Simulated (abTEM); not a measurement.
# Monolayer SnSeS in a transmission electron microscope

Monolayer SnSeS (SnS₂ with one face made of Se), with a = 3.779 Å in the plane. Simulated picture (abTEM, multislice) for a parallel beam of 60 keV electrons through the single layer, with a spherical aberration of 10 µm and a 35 mrad aperture. Underfocus counts as positive. On the right, the intensity at the marked columns in five pictures at separate settings of the focus.

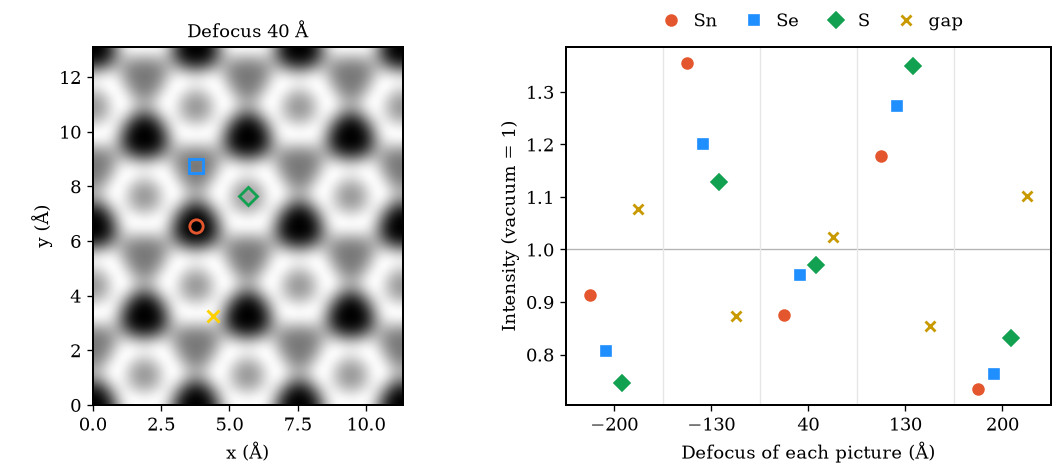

The Sn column is dark at a defocus of 200 Å (0.73 of the vacuum level) and bright at −130 Å (1.35). So a spot's brightness alone doesn't tell whether an atom sits there. In the picture shown, the darkest of these places is the Sn column (0.88) and the brightest the gap (1.02).

Run time: 5.5 s on 1 thread of Arm Neoverse V1, shared host (abTEM, HRTEM image, SnSeS).
